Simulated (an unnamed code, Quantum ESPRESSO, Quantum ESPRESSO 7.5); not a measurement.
**W chain with one bond drawn out by 0.6 Å: ballistic transmission**

Wanted: the transmission near the Fermi level and the conductance of this junction: W chain with one bond drawn out by 0.6 Å.

Main program and level: Quantum ESPRESSO 7.5; plane-wave DFT, PBE, JTH PAW pseudopotentials (cross-check by the unnamed code with PAW datasets).

### Step 1. The starting structure

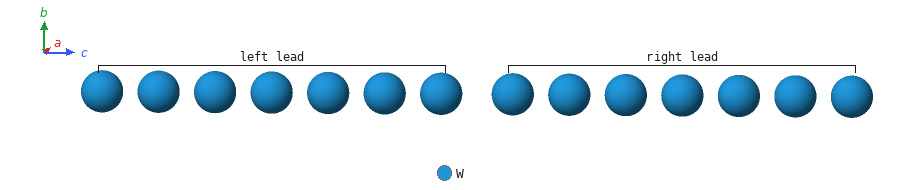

The starting structure, seen from the side, with the c axis across the page (tungsten blue).

The cell holds 14 atoms: 14 W. Its edges and angles: a = 7.500 Å, b = 7.500 Å, c = 32.100 Å, α = 90.0°, β = 90.0°, γ = 90.0°. Regions: left lead, 7 atoms (7 W); right lead, 7 atoms (7 W). Vacuum lies along a and b. The structure is stacked along c, and the current runs across the ab planes.

### Step 2. Self-consistent run

One periodic cell holds a stretch of lead, the junction and more lead; the atoms stay as built.

Contents of scf.in:

```
&control
  prefix = 'scf'
  outdir = './out'
  pseudo_dir = './pseudo'
  calculation = 'scf'
  tprnfor = .true.
/
&system
  ibrav = 0
  nat = 14
  ntyp = 1
  ecutwfc = 45
  ecutrho = 360
  occupations = 'smearing'
  smearing = 'mv'
  degauss = 0.01
/
&electrons
  conv_thr = 1e-07
  mixing_beta = 0.25
  electron_maxstep = 120
  mixing_mode = 'local-TF'
/
ATOMIC_SPECIES
  W   183.8400  W.GGA_PBE-JTH.UPF
CELL_PARAMETERS angstrom
  7.50000000000000 0.00000000000000 0.00000000000000
  0.00000000000000 7.50000000000000 0.00000000000000
  0.00000000000000 0.00000000000000 32.10000000000000
ATOMIC_POSITIONS crystal
  W   0.500000000000 0.500000000000 0.000000000000
  W   0.500000000000 0.500000000000 0.070093457944
  W   0.500000000000 0.500000000000 0.140186915888
  W   0.500000000000 0.500000000000 0.210280373832
  W   0.500000000000 0.500000000000 0.280373831776
  W   0.500000000000 0.500000000000 0.350467289720
  W   0.500000000000 0.500000000000 0.420560747664
  W   0.500000000000 0.500000000000 0.509345794393
  W   0.500000000000 0.500000000000 0.579439252336
  W   0.500000000000 0.500000000000 0.649532710280
  W   0.500000000000 0.500000000000 0.719626168224
  W   0.500000000000 0.500000000000 0.789719626168
  W   0.500000000000 0.500000000000 0.859813084112
  W   0.500000000000 0.500000000000 0.929906542056
K_POINTS automatic
  1 1 3 0 0 0
```

On the command line:

```sh
$ OMP_NUM_THREADS=1 mpirun -n 4 pw.x -nk 1 -in scf.in > scf.out
```

The program printed:

```text
Program PWSCF v.7.5 starts
[citation notice left out]

     Parallel version (MPI & OpenMP), running on       4 processor cores
     Number of MPI processes:                 4
     Threads/MPI process:                     1

     MPI processes distributed on     1 nodes
[...]
Current dimensions of program PWSCF are:
     Max number of different atomic species (ntypx) = 10
     Max number of k-points (npk) =  40000
     Max angular momentum in pseudopotentials (lmaxx) =  4
     file W.GGA_PBE-JTH.UPF: wavefunction(s)  5S 6S 5P 6P 5D 0D renormalized
     Message from routine setup:
     using ibrav=0 with symmetry is DISCOURAGED, use correct ibrav instead

     R & G space division:  proc/nbgrp/npool/nimage =       4
     Subspace diagonalization in iterative solution of the eigenvalue problem:
     a serial algorithm will be used

     Parallelization info
     --------------------
     sticks:   dense  smooth     PW     G-vecs:    dense   smooth      PW
     Min        1438     718    181               351418   124208   15747
     Max        1439     720    182               351431   124218   15760
     Sum        5753    2877    725              1405687   496855   63007

     Using Slab Decomposition

     bravais-lattice index     =            0
     lattice parameter (alat)  =      14.1729  a.u.
     unit-cell volume          =   12184.9615 (a.u.)^3
     number of atoms/cell      =           14
     number of atomic types    =            1
     number of electrons       =       196.00
     number of Kohn-Sham states=          118
     kinetic-energy cutoff     =      45.0000  Ry
     charge density cutoff     =     360.0000  Ry
     scf convergence threshold =      1.0E-07
     mixing beta               =       0.2500
     number of iterations used =            8  local-TF  mixing
     Exchange-correlation= SLA PW PBX PBC
                           (   1   4   3   4   0   0   0)

     celldm(1)=  14.172946  celldm(2)=   0.000000  celldm(3)=   0.000000
     celldm(4)=   0.000000  celldm(5)=   0.000000  celldm(6)=   0.000000

     crystal axes: (cart. coord. in units of alat)
               a(1) = (   1.000000   0.000000   0.000000 )
               a(2) = (   0.000000   1.000000   0.000000 )
               a(3) = (   0.000000   0.000000   4.280000 )

     reciprocal axes: (cart. coord. in units 2 pi/alat)
               b(1) = (  1.000000  0.000000  0.000000 )
               b(2) = (  0.000000  1.000000  0.000000 )
               b(3) = (  0.000000  0.000000  0.233645 )

     PseudoPot. # 1 for W  read from file:
     ./pseudo/W.GGA_PBE-JTH.UPF
     Pseudo is Projector augmented-wave + core cor, Zval = 14.0
     Generated using ATOMPAW code
     Shape of augmentation charge: BESSEL
     Using radial grid of 1121 points,  6 beta functions with:
                l(1) =   0
                l(2) =   0
                l(3) =   1
                l(4) =   1
                l(5) =   2
                l(6) =   2
     Q(r) pseudized with 0 coefficients

     atomic species   valence    mass     pseudopotential
     W                14.00   183.84000     W ( 1.00)

      8 Sym. Ops. (no inversion) found

   Cartesian axes

     site n.     atom                  positions (alat units)
         1        W      tau(   1) = (   0.5000000   0.5000000   0.0000000  )
         2        W      tau(   2) = (   0.5000000   0.5000000   0.3000000  )
         3        W      tau(   3) = (   0.5000000   0.5000000   0.6000000  )
         4        W      tau(   4) = (   0.5000000   0.5000000   0.9000000  )
         5        W      tau(   5) = (   0.5000000   0.5000000   1.2000000  )
         6        W      tau(   6) = (   0.5000000   0.5000000   1.5000000  )
         7        W      tau(   7) = (   0.5000000   0.5000000   1.8000000  )
         8        W      tau(   8) = (   0.5000000   0.5000000   2.1800000  )
         9        W      tau(   9) = (   0.5000000   0.5000000   2.4800000  )
        10        W      tau(  10) = (   0.5000000   0.5000000   2.7800000  )
        11        W      tau(  11) = (   0.5000000   0.5000000   3.0800000  )
        12        W      tau(  12) = (   0.5000000   0.5000000   3.3800000  )
        13        W      tau(  13) = (   0.5000000   0.5000000   3.6800000  )
        14        W      tau(  14) = (   0.5000000   0.5000000   3.9800000  )

     number of k points=     2  Marzari-Vanderbilt smearing, width (Ry)=  0.0100
                       cart. coord. in units 2pi/alat
        k(    1) = (   0.0000000   0.0000000   0.0000000), wk =   0.6666667
        k(    2) = (   0.0000000   0.0000000   0.0778816), wk =   1.3333333

     Dense  grid:  1405687 G-vectors     FFT dimensions: (  90,  90, 375)

     Smooth grid:   496855 G-vectors     FFT dimensions: (  64,  64, 270)

     Estimated max dynamical RAM per process >       1.52 GB

     Estimated total dynamical RAM >       6.08 GB

     Check: negative core charge=   -0.000003

     Initial potential from superposition of free atoms

     starting charge     195.9922, renormalised to     196.0000

     negative rho (up, down):  2.135E-06 0.000E+00
     Starting wfcs are  252 randomized atomic wfcs
     Checking if some PAW data can be deallocated...

     total cpu time spent up to now is       15.4 secs

     per-process dynamical memory:   308.5 Mb

     Self-consistent Calculation

     iteration #  1     ecut=    45.00 Ry     beta= 0.25
     Davidson diagonalization with overlap
     ethr =  1.00E-02,  avg # of iterations =  2.0

     total cpu time spent up to now is       36.0 secs

     total energy              =  -10638.02628699 Ry
     estimated scf accuracy    <       5.63350294 Ry

     iteration #  2     ecut=    45.00 Ry     beta= 0.25
[...]
total energy              =  -10637.87618822 Ry
     estimated scf accuracy    <       1.70821414 Ry

     iteration #  3     ecut=    45.00 Ry     beta= 0.25
[...]
total energy              =  -10637.82176837 Ry
     estimated scf accuracy    <       0.91573859 Ry

     iteration #  4     ecut=    45.00 Ry     beta= 0.25
[...]
total energy              =  -10637.61509369 Ry
     estimated scf accuracy    <       0.54264474 Ry

     iteration #  5     ecut=    45.00 Ry     beta= 0.25
[...]
total energy              =  -10637.66691116 Ry
     estimated scf accuracy    <       0.16788024 Ry

     iteration #  6     ecut=    45.00 Ry     beta= 0.25
[...]
iteration #  8     ecut=    45.00 Ry     beta= 0.25
[...]
total energy              =  -10637.67773264 Ry
     estimated scf accuracy    <       0.00649745 Ry

     iteration #  9     ecut=    45.00 Ry     beta= 0.25
[...]
total energy              =  -10637.67788560 Ry
     estimated scf accuracy    <       0.00505528 Ry

     iteration # 10     ecut=    45.00 Ry     beta= 0.25
[...]
total energy              =  -10637.67810440 Ry
     estimated scf accuracy    <       0.00125560 Ry

     iteration # 11     ecut=    45.00 Ry     beta= 0.25
[...]
total energy              =  -10637.67832373 Ry
     estimated scf accuracy    <       0.00039699 Ry

     iteration # 12     ecut=    45.00 Ry     beta= 0.25
[...]
total energy              =  -10637.67854197 Ry
     estimated scf accuracy    <       0.00014925 Ry

     iteration # 13     ecut=    45.00 Ry     beta= 0.25
[...]
total energy              =  -10637.67859822 Ry
     estimated scf accuracy    <       0.00002470 Ry

     iteration # 14     ecut=    45.00 Ry     beta= 0.25
[...]
total energy              =  -10637.67861255 Ry
     estimated scf accuracy    <       0.00002070 Ry

     iteration # 15     ecut=    45.00 Ry     beta= 0.25
[...]
total energy              =  -10637.67862963 Ry
     estimated scf accuracy    <       0.00000943 Ry

     iteration # 16     ecut=    45.00 Ry     beta= 0.25
[...]
total energy              =  -10637.67863223 Ry
     estimated scf accuracy    <       0.00000299 Ry

     iteration # 17     ecut=    45.00 Ry     beta= 0.25
[...]
total energy              =  -10637.67863292 Ry
     estimated scf accuracy    <       0.00000136 Ry

     iteration # 18     ecut=    45.00 Ry     beta= 0.25
[...]
total energy              =  -10637.67863308 Ry
     estimated scf accuracy    <       0.00000059 Ry

     iteration # 19     ecut=    45.00 Ry     beta= 0.25
[...]
total energy              =  -10637.67863316 Ry
     estimated scf accuracy    <       0.00000023 Ry

     iteration # 20     ecut=    45.00 Ry     beta= 0.25
[...]
total energy              =  -10637.67863318 Ry
     estimated scf accuracy    <       0.00000021 Ry

     iteration # 21     ecut=    45.00 Ry     beta= 0.25
[...]
total energy              =  -10637.67863318 Ry
     estimated scf accuracy    <       0.00000020 Ry

     iteration # 22     ecut=    45.00 Ry     beta= 0.25
[...]
total energy              =  -10637.67863319 Ry
     estimated scf accuracy    <       0.00000016 Ry

     iteration # 23     ecut=    45.00 Ry     beta= 0.25
[...]
End of self-consistent calculation

          k = 0.0000 0.0000 0.0000 ( 62109 PWs)   bands (ev):

   -75.3362 -75.3260 -75.3088 -75.2772 -75.2397 -75.1922 -75.1141 -75.0597
   -75.0084 -74.9254 -74.8800 -74.8394 -74.8103 -74.7912 -41.4580 -41.3306
   -41.1417 -40.8464 -40.5563 -40.1369 -39.7721 -39.6197 -39.6197 -39.6022
   -39.6022 -39.5859 -39.5859 -39.5500 -39.5500 -39.5131 -39.5131 -39.4621
   -39.4621 -39.3860 -39.3860 -39.3186 -39.3186 -39.2559 -39.2559 -39.2504
   -39.1727 -39.1727 -39.1250 -39.1250 -39.0808 -39.0808 -39.0501 -39.0501
   -39.0300 -39.0300 -38.9189 -38.3984 -38.0643 -37.6854 -37.4673 -37.2992
    -6.5410  -6.0767  -5.8020  -4.7724  -4.7724  -4.5855  -4.5855  -4.5315
    -4.3681  -4.3501  -4.3501  -3.8807  -3.8807  -3.6316  -3.5405  -3.5405
    -3.5177  -3.3785  -3.0503  -2.8513  -2.7830  -2.7771  -2.7771  -2.7382
    -2.4601  -2.4601  -2.1251  -2.0972  -2.0492  -2.0222  -1.9679  -1.9406
    -1.8062  -1.7688  -1.7551  -1.7446  -1.7042  -1.6583  -1.6329  -1.4577
    -1.4577  -1.3560  -1.3439  -1.3237  -1.2273  -1.2064  -1.1872  -1.1872
    -0.8330  -0.8184  -0.7429  -0.6562  -0.6408  -0.5213  -0.2601  -0.2506
    -0.2183  -0.2183  -0.0779  -0.0685  -0.0133  -0.0133

          k = 0.0000 0.0000 0.0779 ( 62014 PWs)   bands (ev):

   -75.3353 -75.3281 -75.3063 -75.2796 -75.2376 -75.1935 -75.1130 -75.0610
   -75.0076 -74.9259 -74.8794 -74.8398 -74.8101 -74.7913 -41.4565 -41.3367
   -41.1284 -40.8703 -40.5208 -40.1825 -39.7194 -39.6192 -39.6192 -39.6046
   -39.6046 -39.5819 -39.5819 -39.5542 -39.5542 -39.5094 -39.5094 -39.4645
   -39.4645 -39.3844 -39.3844 -39.3201 -39.3201 -39.3127 -39.2547 -39.2547
   -39.1737 -39.1737 -39.1239 -39.1239 -39.0815 -39.0815 -39.0497 -39.0497
   -39.0301 -39.0301 -38.8578 -38.4493 -38.0223 -37.7143 -37.4516 -37.3034
    -6.5069  -6.2265  -5.5395  -5.0014  -4.7672  -4.7672  -4.6068  -4.6068
    -4.3048  -4.3048  -3.9643  -3.9643  -3.8389  -3.6277  -3.5338  -3.4169
    -3.4169  -3.3454  -3.2594  -3.1179  -2.9649  -2.9649  -2.6623  -2.4389
    -2.2370  -2.2370  -2.1876  -2.1218  -2.0941  -2.0627  -2.0351  -2.0149
    -1.9411  -1.9148  -1.8166  -1.7906  -1.7237  -1.7237  -1.5921  -1.5689
    -1.4313  -1.4086  -1.3872  -1.1365  -1.1182  -1.0567  -0.9163  -0.9163
    -0.9163  -0.8991  -0.7478  -0.5793  -0.5662  -0.4536  -0.4536  -0.3265
    -0.3235  -0.3151  -0.0205  -0.0127   0.0458   0.1677

     the Fermi energy is    -1.3643 ev

!    total energy              =  -10637.67863312 Ry
     total all-electron energy =    -10637.678633 Ry
     estimated scf accuracy    <       0.00000009 Ry
     smearing contrib. (-TS)   =      -0.00263878 Ry
     internal energy E=F+TS    =  -10637.67599434 Ry

     The total energy is F=E-TS. E is the sum of the following terms:
     one-electron contribution =   -2557.83566684 Ry
     hartree contribution      =    1328.49802346 Ry
     xc contribution           =    -392.80002019 Ry
     ewald contribution        =    -296.58961324 Ry
     one-center paw contrib.   =   -8718.94871754 Ry

     convergence has been achieved in  23 iterations

     Forces acting on atoms (cartesian axes, Ry/au):

     atom    1 type  1   force =     0.00000000    0.00000000    0.02878085
     atom    2 type  1   force =     0.00000000    0.00000000   -0.02634789
     atom    3 type  1   force =     0.00000000    0.00000000    0.01551900
     atom    4 type  1   force =     0.00000000    0.00000000    0.00787348
     atom    5 type  1   force =     0.00000000    0.00000000   -0.05728919
     atom    6 type  1   force =     0.00000000    0.00000000    0.15959275
     atom    7 type  1   force =     0.00000000    0.00000000   -0.02688925
     atom    8 type  1   force =     0.00000000    0.00000000    0.02681598
     atom    9 type  1   force =     0.00000000    0.00000000   -0.15953000
     atom   10 type  1   force =     0.00000000    0.00000000    0.05738734
     atom   11 type  1   force =     0.00000000    0.00000000   -0.00788850
     atom   12 type  1   force =     0.00000000    0.00000000   -0.01556642
     atom   13 type  1   force =     0.00000000    0.00000000    0.02647780
     atom   14 type  1   force =     0.00000000    0.00000000   -0.02893596

     Total force =     0.250211     Total SCF correction =     0.000582

[...]
=------------------------------------------------------------------------------=
   JOB DONE.
=------------------------------------------------------------------------------=
```

The job ended after 8 min (4 MPI ranks of Arm Neoverse N1, shared host; peak memory 5.6 GiB; 32 min of CPU time).

Numbers from this step:

| Property | Result |
| --- | --- |
| free energy | -144732.9910 eV |
| Fermi energy | -1.364 eV |

The program's own clock; routines nest. Time by routine:

```csv
routine,wall time (s),calls
PWSCF,480,1
electrons,457.8,1
c_bands,266.1,23
cegterg,259.3,46
h_psi,139.9,196
fftw,86.62,29964
sum_band,85.37,23
vloc_psi,81.56,196
newd,52.65,24
calbec,43.09,250
h_psi:calbec,28.52,196
add_vuspsi,28.47,196
s_psi,28.4,196
PAW_pot,26.24,24
```

The run needed 23 iterations to bring the estimated error under 1e-07 Ry; the largest force on any atom, held or free, is 4.10 eV/Å.

(Part 1 of 4 ends here.)

[Logs are printed without paths, hosts, clocks, repeated set-up lines and the standing remarks that a program may print on its own settings, such as how far it seeks lower states.]

[Hosts, paths, dates, database ids (printed as entryN), source tags and the programs' standing remarks are cut or masked in the printed files.]

[Maps of the electrostatic potential energy from the unnamed code leave out the sawtooth potential of an applied field or a dipole correction, so their vacuum need not be flat; planar profiles and work functions include it.]
